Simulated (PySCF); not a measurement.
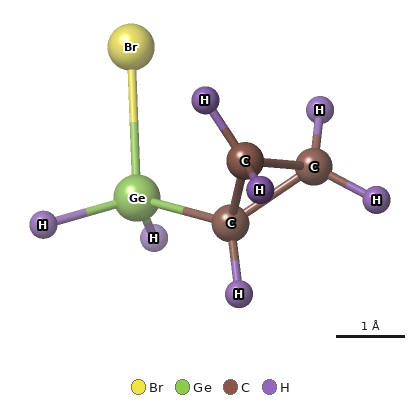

Fig. 1: The structure (ball-and-stick view, seen at a tilt). Sticks mark near contacts. Bond lengths as drawn: Br–Ge 2.28 Å, C–C 1.49 to 1.50 Å, C–Ge 1.96 Å, C–H 1.08 Å and Ge–H 1.51 to 1.52 Å.

Run report: C₃H₇BrGe (charge −2), NMR shielding calculation

- system: C₃H₇BrGe, charge −2
- method: GIAO LDA/3-21G NMR shielding, non-relativistic, gas phase (PySCF 2.14.0)

The run did not end well. The geometry comes from this level: GFN2-xTB.

## Input file
```
{"job": {"kind": "nmr", "xc": "LDA", "basis": "3-21G", "pop": false, "scf": {"diis": false, "max_cycle": 67}}, "charge": -2, "multiplicity": 1}
Br     1.941421     0.942507     1.795779
Ge     1.713511    -0.048420    -0.239849
C     -0.200606    -0.309976    -0.586292
C     -1.154344    -0.610780     0.535127
C     -1.202359     0.717476    -0.139339
H      2.517955    -1.329537    -0.157467
H      2.394997     0.883068    -1.221267
H     -0.406014    -0.796933    -1.531873
H     -0.772098    -0.645770     1.547153
H     -1.949298    -1.317644     0.348601
H     -0.850830     1.575896     0.418652
H     -2.031137     0.939425    -0.795250
```

The first line tells a small driver script what to run in PySCF; the rest is the geometry in Å.

Run on 1 CPU thread, shared host.

Run as:
```bash
OMP_NUM_THREADS=1 python <driver script> task.json out
```

## Output
```
final grid: 97344 points
cycle   1  E = -4738.1981023682  dE = -3.483e+00  |g| = 7.811e-01  |ddm| = 5.739e+00
cycle   2  E = -4737.5814641984  dE =  6.166e-01  |g| = 1.280e+00  |ddm| = 1.401e+01
cycle   3  E = -4734.3996183088  dE =  3.182e+00  |g| = 2.750e+00  |ddm| = 1.561e+01
cycle   4  E = -4648.2419050920  dE =  8.616e+01  |g| = 2.028e+01  |ddm| = 4.896e+01
cycle   5  E = -4681.7865569469  dE = -3.354e+01  |g| = 4.508e+00  |ddm| = 6.297e+01
cycle   6  E = -4307.5282159580  dE =  3.743e+02  |g| = 1.875e+01  |ddm| = 1.175e+02
cycle   7  E = -4589.0349604675  dE = -2.815e+02  |g| = 3.527e+00  |ddm| = 1.280e+02
cycle   8  E = -4200.8658672388  dE =  3.882e+02  |g| = 1.576e+01  |ddm| = 1.568e+02
cycle   9  E = -4551.5349095040  dE = -3.507e+02  |g| = 2.275e+00  |ddm| = 1.579e+02
cycle  10  E = -4199.4843301165  dE =  3.521e+02  |g| = 1.543e+01  |ddm| = 1.578e+02
[... 47 cycles left out ...]
cycle  58  E = -4199.4796034176  dE =  3.520e+02  |g| = 1.543e+01  |ddm| = 1.578e+02
cycle  59  E = -4551.5159354706  dE = -3.520e+02  |g| = 2.251e+00  |ddm| = 1.578e+02
cycle  60  E = -4199.4796034177  dE =  3.520e+02  |g| = 1.543e+01  |ddm| = 1.578e+02
cycle  61  E = -4551.5159354706  dE = -3.520e+02  |g| = 2.251e+00  |ddm| = 1.578e+02
cycle  62  E = -4199.4796034176  dE =  3.520e+02  |g| = 1.543e+01  |ddm| = 1.578e+02
cycle  63  E = -4551.5159354706  dE = -3.520e+02  |g| = 2.251e+00  |ddm| = 1.578e+02
cycle  64  E = -4199.4796034176  dE =  3.520e+02  |g| = 1.543e+01  |ddm| = 1.578e+02
cycle  65  E = -4551.5159354706  dE = -3.520e+02  |g| = 2.251e+00  |ddm| = 1.578e+02
cycle  66  E = -4199.4796034176  dE =  3.520e+02  |g| = 1.543e+01  |ddm| = 1.578e+02
cycle  67  E = -4551.5159354706  dE = -3.520e+02  |g| = 2.251e+00  |ddm| = 1.578e+02
SCF not converged, last energy = -4551.5159354706
```

## What the run reported

- outcome: not converged
- total energy: −4551.515935 hartree
- HOMO: −40.55 eV
- LUMO: −32.22 eV
- wall time: 24 s
- peak memory: 0.34 GiB

## What went wrong

Some settings of this run were drawn to be unusual or wrong. The run did not converge. At least one of its steps failed, so the values that rest on that step are not results. Spin–orbit coupling is left out, which matters for the heavy atoms.

Hardware used: one thread of Arm Neoverse V2. The machine was shared with other jobs.
